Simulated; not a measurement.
# Run report: Yb2Pb6Cl, single-point calculation (part 1 of 2)

- system: Yb2Pb6Cl (slab, 9 atoms in the cell)
- method: DFT, PBE, plane waves, PAW, Ueff = 3 eV on Yb f, no spin polarisation

Figures and captions count atoms from 1; the log counts them from 0 in places.

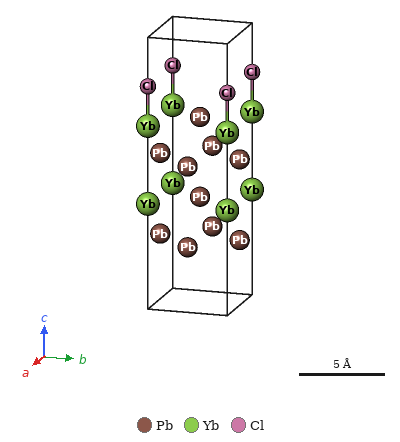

Fig. 1: The input geometry (ball-and-stick view of the cell of the calculation, with the vacuum cut short, seen slightly off an axis).

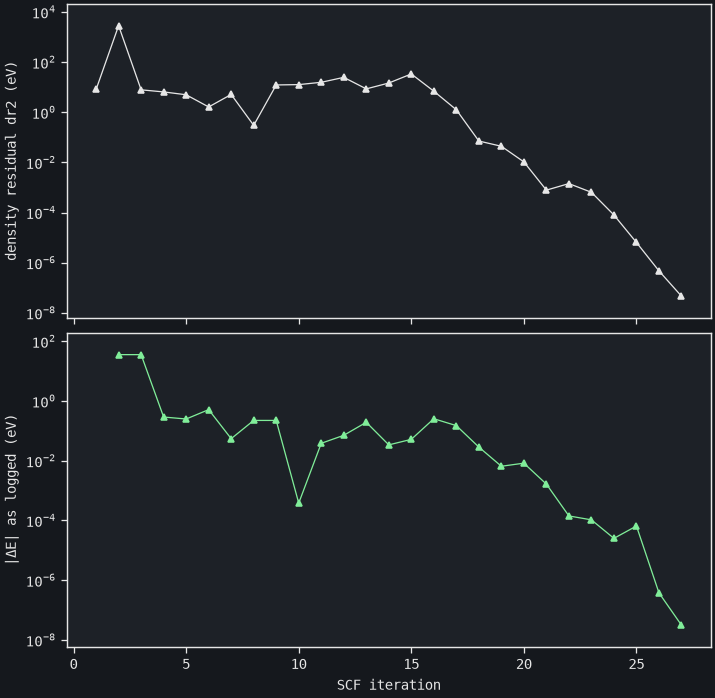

Fig. 2: Convergence of the self-consistent field: density residual dr2 and size of the energy change against the SCF iteration. The residual falls unevenly and jumps up by a factor of two or more 4 times on the way down.

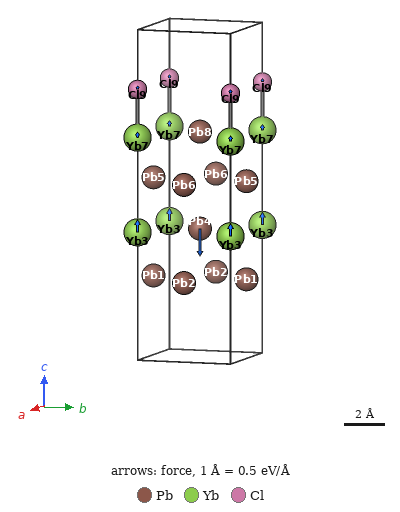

Fig. 3: Forces on the atoms as blue arrows (ball-and-stick view of the cell of the calculation, with the vacuum cut short, seen slightly off an axis; atoms are numbered from 1 in the order of the input); the smallest are left out. The largest act on Pb4 (0.72 eV/Å); Yb3 (0.34 eV/Å). The geometry is not a stationary point of this energy.

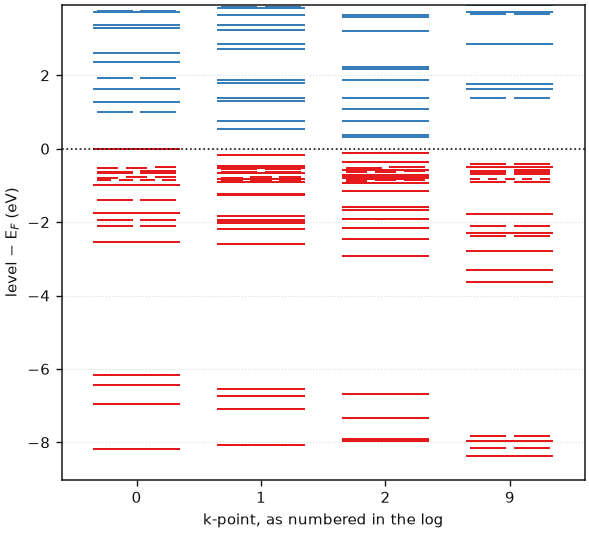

Fig. 4: Kohn–Sham levels near the Fermi level (dotted) at the few k-points that the log prints; levels within 0.02 eV of each other stand side by side. The system is metallic on the full mesh.

The input and output of the run follow.

## Input file
```yaml
crystal:
  lattice:
    - [4.9221332163, 0.0, 0.0]
    - [0.0, 4.9221332163, 0.0]
    - [0.0, 0.0, 26.3831998244]
  atoms:
    - { symbol: Pb, position: [0.5, 0.0, 0.3221747194] }
    - { symbol: Pb, position: [0.0, 0.5, 0.3221747194] }
    - { symbol: Yb, position: [0.0, 0.0, 0.4154563011] }
    - { symbol: Pb, position: [0.5, 0.5, 0.4154563011] }
    - { symbol: Pb, position: [0.5, 0.0, 0.5098250015] }
    - { symbol: Pb, position: [0.0, 0.5, 0.5098250015] }
    - { symbol: Yb, position: [0.0, 0.0, 0.5966148792] }
    - { symbol: Pb, position: [0.5, 0.5, 0.6008832999] }
    - { symbol: Cl, position: [1.0, 1.0, 0.6888055102] }
basis:
  ecutwfc: 420
kpoints:
  mp_grid: { grid: [6, 6, 1] }
hamiltonian:
  xc: pbe
  hubbard: { sites: [{ species: Yb, l: f, u_eff: 3.0 }], double_counting: fll }
scf:
  occupations: { method: gaussian, width: 0.1 }
output:
  forces: true
  eigenvalues: true
efield:
  axis: 3
  dipole_correction: true
  ramp_width: 0.04
```

Launch command:
```bash
dft run input.yaml --threads 4 --pin off --max-ram 10240MiB --backend cpu --events-out ev --progress --plain --runs-dir out
```

## The program's output
```
Pb: projections on atomic orbitals take those of the free atom [Xe 4f14] 5d10 6s2 6p2, of charge +0.00 (hamiltonian.pseudopotentials.projection_atoms); the dataset's partial waves leave at most 2.1e-5 of an orbital's norm unspanned inside its sphere
Yb: projections on atomic orbitals take those of the free atom [Kr 4d10] 4f14 5s2 5p6 5d0 6s2, of charge +0.00 (hamiltonian.pseudopotentials.projection_atoms); the dataset's partial waves leave at most 1.5e-4 of an orbital's norm unspanned inside its sphere
Cl: projections on atomic orbitals take those of the free atom [Ne] 3s2 3p5, of charge +0.00 (hamiltonian.pseudopotentials.projection_atoms); the dataset's partial waves leave at most 2.1e-7 of an orbital's norm unspanned inside its sphere
Engine: dft, aarch64-unknown-linux-gnu
Pseudopotentials: kind: paw
Pseudopotential: Pb, paw, valence charge 14, recommended cutoff 420 eV (normal), Pb.paw
Pseudopotential: Yb, paw, valence charge 24, recommended cutoff 420 eV (normal), Yb.paw
Pseudopotential: Cl, paw, valence charge 7, recommended cutoff 420 eV (normal), Cl.paw
Functional definition: PBE
  parameter kappa = 0.804
  parameter beta = 0.06672455060314922
  exchange = pbe_x(kappa = kappa, mu = beta*pi^2/3)
  correlation = pbe_c(beta = beta)
Crystal: 9 atoms, lattice volume = 639.196 Å³
Basis set: ecut = 420 eV, 12533 PW (Γ), exchange–correlation on 72×72×360 points (8 copies of the dense FFT grid, shifted against one another)
Bands: 84, of which v1, the nominal top of the filled ones, is band 70 counted from 1 (69 counted from 0)
Symmetry: 8 space group operations
Space group: P4mm (ITA 99), of the structure as read, at distance tolerance 8.6e-5 Å
k-points: 10 of 36
Non-local potential: Pb, projectors of the file, l = 0: 2, l = 1: 2, l = 2: 2, l = 3: 2
Non-local potential: Yb, projectors of the file, l = 0: 3, l = 1: 2, l = 2: 2, l = 3: 3
Non-local potential: Cl, projectors of the file, l = 0: 2, l = 1: 2, l = 2: 2
PAW form: soft (Blöchl's): semilocal exchange-correlation on the pseudo side does not see the compensation charge
PAW one-centre angular grid: Pb, 590 points (default); XC on 64 Gauss nodes
PAW one-centre angular grid: Yb, 590 points (default); XC on 64 Gauss nodes
PAW one-centre angular grid: Cl, 110 points (default); XC on 64 Gauss nodes
Initial density: superposition of atomic densities (neutral atoms: chi_scale 0, normalization atom)
Initial wavefunctions: pseudopotential atomic-orbital guess
Functional: x = pbe(κ = 0.804, μ = 0.2195149727645171), c = pbe(β = 0.06672455060314922)
```

Run time: the run behind this (9 atoms in its input) needed 38 s of wall time on 4 threads of Arm Neoverse V1, with a peak memory of 1.7 GiB. The host was shared, and the program was a development build.
